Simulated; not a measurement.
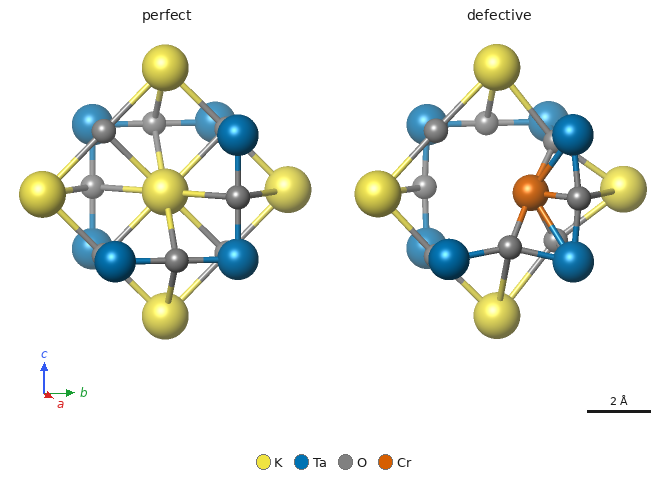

Left: perfect KTaO3. Right: the same region with one point defect, after relaxing the atoms in a supercell of 40 sites. Style: ball-and-stick. Shown: the atoms within 4.6 Å of one point, in a slice 4.2 Å thick across the line of sight, slightly off an axis.

Theory: DFT, PBEsol, PAW, plane waves. Settings: plane-wave cutoff 420 eV; k-point mesh 1 × 1 × 1; mesh shifted by (0.25, 0.25, 0.25); no spin polarisation. Fermi-Dirac smearing of 0.01 eV. A uniform background neutralises the charged cell. The axes drawn are those of the host's conventional cell.

Question: Which defect is it?

Answer: A potassium atom is replaced by chromium.

The charge state of the cell is +1.

Question: How does the lattice respond?

Answer: In the host the K atom has 12 O at 2.82 Å; the Cr atom ends with 5 O at 1.86 to 2.09 Å. Of the host's atoms, an oxygen atom moves furthest from its site, by 0.43 Å. The Cr atom itself moves 1.27 Å from where it was put.

Limits of the set-up: the periodic images lie only 8.0 Å apart, so the values are limited by the cell's size; an element that often carries a moment was run without spin polarisation; the cell is charged, on a uniform background, and energies carry no finite-size correction.

Run time: the PBEsol relaxation behind this (40 atoms in its input) took 10 s of wall time on one NVIDIA GB200 GPU, with 8 threads of Arm Neoverse V2. Launch command: `dft run in.yaml --threads 8 --pin off --max-ram 118750MiB --runs-dir r --events-out ev --progress --plain --backend cuda --devices 0, --max-vram 170GiB`. The machine was shared, so the time is rough. The program was a development build.
